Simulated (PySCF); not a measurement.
**CH₆OSi: excited-state calculation**

The run: excited-state calculation of CH₆OSi. Method and program: TDDFT PBE0/def2-SVPD, vertical, gas phase, core orbitals frozen in the response (PySCF 2.14.0).

The geometry comes from this level: PBE0-D3(BJ)/def2-SVP.

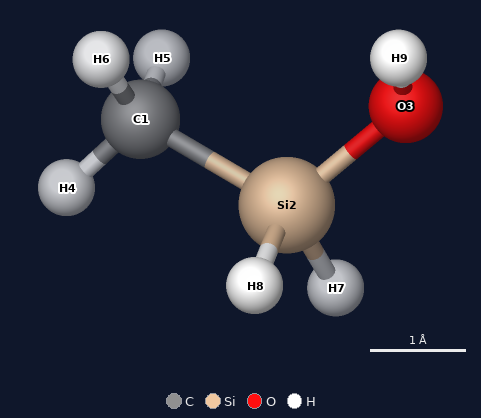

Fig. 1: The structure (ball-and-stick view, seen at a tilt; atoms are numbered from 1 in the order of the input). Bond lengths as drawn: C–H 1.10 Å, C–Si 1.87 Å, H–O 0.96 Å, H–Si 1.49 to 1.50 Å and O–Si 1.67 Å.

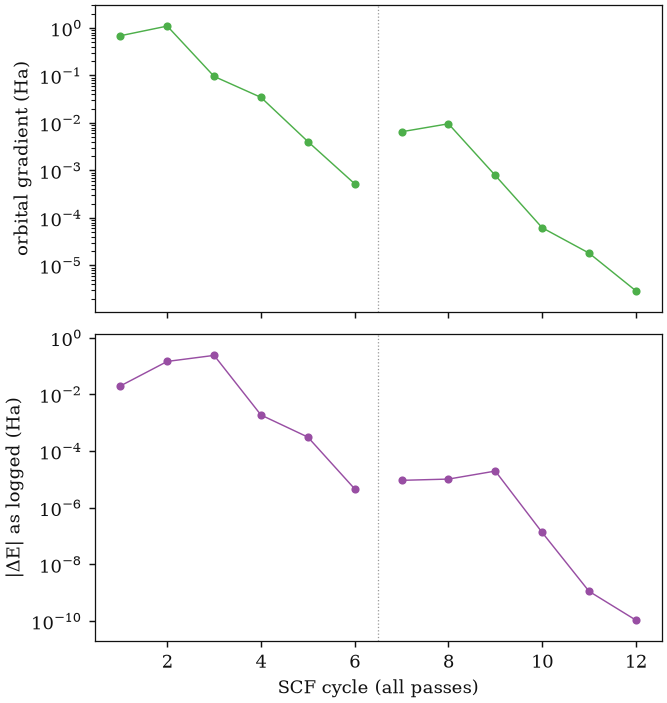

Fig. 2: Convergence of the self-consistent field: orbital gradient and size of the energy change against the SCF cycle. The dotted line marks the change from a coarse to the final integration grid. The first 6 cycles use a coarse grid, the final grid takes over at cycle 7, and the field converges after 12 cycles in all.

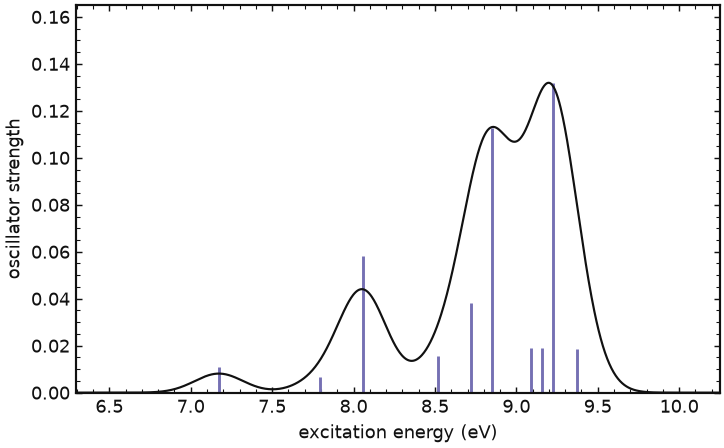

Fig. 3: Computed excitations as sticks (degenerate states added up, dark ones marked on the axis), with a Gaussian envelope of 0.35 eV full width at half maximum, scaled to the tallest. Of the 10 states the lowest lies at 7.17 eV (f = 0.011); the strongest line is at 9.22 eV, or 134 nm (f = 0.132).

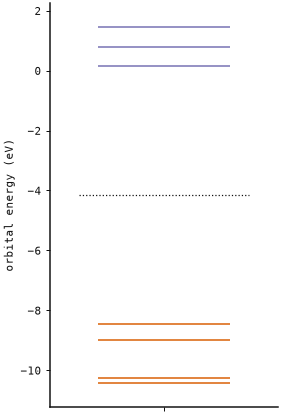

Fig. 4: Orbital energies near the frontier; the dotted line parts filled from empty levels, and levels within 0.02 eV of each other stand side by side. Highest filled −8.46 eV, lowest empty 0.17 eV, 8.63 eV apart.

The input and output of the run follow.

### The input
```
{"job": {"kind": "uv", "xc": "PBE0", "basis": "def2-SVPD", "ip": true}, "charge": 0, "multiplicity": 1}
C     -1.174874    -0.062621     0.003598
Si     0.671135    -0.371116    -0.033407
O      1.534470     0.990299    -0.469980
H     -1.716381    -0.997230     0.221517
H     -1.524824     0.318200    -0.968371
H     -1.447035     0.672218     0.777624
H      1.000895    -1.394901    -1.064316
H      1.111241    -0.862648     1.314117
H      1.603021     1.688955     0.185908
```

The first line tells a small driver script what to run in PySCF; the rest is the geometry in Å.

Run as:
```bash
OMP_NUM_THREADS=1 python <driver script> task.json out
```

### The program's output
```
coarse grid: 7520 points
cycle   1  E = -405.9017151737  dE =  1.981e-02  |g| = 6.856e-01  |ddm| = 3.100e+00
cycle   2  E = -405.7565160021  dE =  1.452e-01  |g| = 1.095e+00  |ddm| = 1.430e+00
cycle   3  E = -405.9939471541  dE = -2.374e-01  |g| = 9.537e-02  |ddm| = 8.737e-01
cycle   4  E = -405.9958106747  dE = -1.864e-03  |g| = 3.451e-02  |ddm| = 1.245e-01
cycle   5  E = -405.9961204782  dE = -3.098e-04  |g| = 4.056e-03  |ddm| = 3.967e-02
cycle   6  E = -405.9961250657  dE = -4.588e-06  |g| = 5.220e-04  |ddm| = 6.697e-03
final grid: 66576 points
cycle   7  E = -406.0526060933  dE = -9.222e-06  |g| = 6.517e-03  |ddm| = 3.379e-02
cycle   8  E = -406.0525958849  dE =  1.021e-05  |g| = 9.595e-03  |ddm| = 1.338e-02
cycle   9  E = -406.0526154647  dE = -1.958e-05  |g| = 7.831e-04  |ddm| = 7.963e-03
cycle  10  E = -406.0526155977  dE = -1.330e-07  |g| = 6.203e-05  |ddm| = 7.063e-04
cycle  11  E = -406.0526155988  dE = -1.116e-09  |g| = 1.814e-05  |ddm| = 1.242e-04
cycle  12  E = -406.0526155989  dE = -1.071e-10  |g| = 2.912e-06  |ddm| = 3.242e-05
converged SCF energy = -406.0526155989

Static polarisability (au): isotropic 44.948, principal 42.474 43.681 48.689

Singlet excitations
state   eV       nm        f      main configurations
  1   7.1730    172.8   0.01105   H->L 0.95
  2   7.7963    159.0   0.00668   H-1->L 0.95
  3   8.0567    153.9   0.05839   H->L+1 0.95
  4   8.5205    145.5   0.01573   H-1->L+1 0.95
  5   8.7242    142.1   0.03820   H->L+2 0.58, H->L+3 0.21, H-2->L 0.17
  6   8.8527    140.1   0.11290   H->L+2 0.38, H->L+3 0.31, H-2->L 0.25
  7   9.0874    136.4   0.01886   H-2->L 0.42, H->L+3 0.39, H-1->L+2 0.11
  8   9.1586    135.4   0.01890   H-3->L 0.49, H-1->L+2 0.22, H->L+5 0.10
  9   9.2243    134.4   0.13194   H-1->L+2 0.47, H-3->L 0.30, H-2->L 0.10
 10   9.3718    132.3   0.01850   H->L+4 0.55, H->L+5 0.13, H-1->L+2 0.12

Triplet excitations (Tamm-Dancoff, eV): 6.8406 7.3967 7.6896 8.1177
Vertical ionisation energy (delta-SCF) = 10.6739 eV
```

### Key numbers

| quantity | value |
| --- | --- |
| outcome | converged |
| total energy | −406.052616 hartree |
| HOMO | −8.46 eV |
| LUMO | 0.17 eV |
| dipole moment | 1.66 D |
| mean polarisability | 44.95 a.u. |
| vertical ionisation energy | 10.67 eV |
| lowest singlet excitation | 7.17 eV |
| hardware | 1 CPU thread, shared host |
| wall time | 29 s |
| peak memory | 0.52 GiB |

Hardware used: one thread of Arm Neoverse V1. The machine was shared with other jobs.
